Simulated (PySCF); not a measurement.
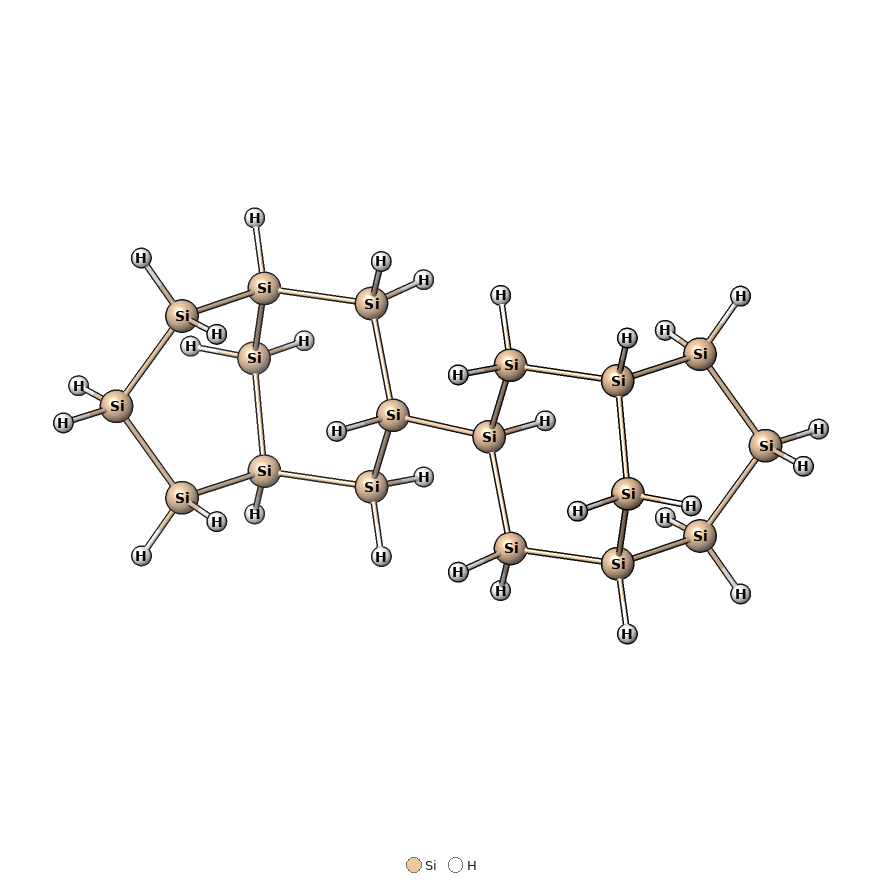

The geometry was computed by an optimisation with GFN2-xTB. No frequency run is at hand to confirm it as a minimum. Level of theory: PBE0/def2-SVP, gas phase (PySCF 2.14.0). Excitations: vertical, linear response.

What is the LUMO energy (Kohn–Sham orbital)?

Answer. −1.62 eV.

Give the mean static polarisability at this level.

Answer. 521.4 bohr³.

What is the HOMO energy (Kohn–Sham orbital)?

Answer. −7.53 eV.

What is the lowest vertical singlet excitation?

Answer. 5.12 eV.

The geometry is semi-empirical. Around Si such bond lengths and angles can be off by a tenth of an ångström or more and by several degrees, and values that hang on the shape move with them.

Cost: the TDDFT PBE0/def2-SVP run behind this (48 atoms in its input) took 3.5 min (wall time) on 2 threads of Arm Neoverse V1, with a peak memory of 1.3 GiB. The host was shared with other jobs, which can slow a run.
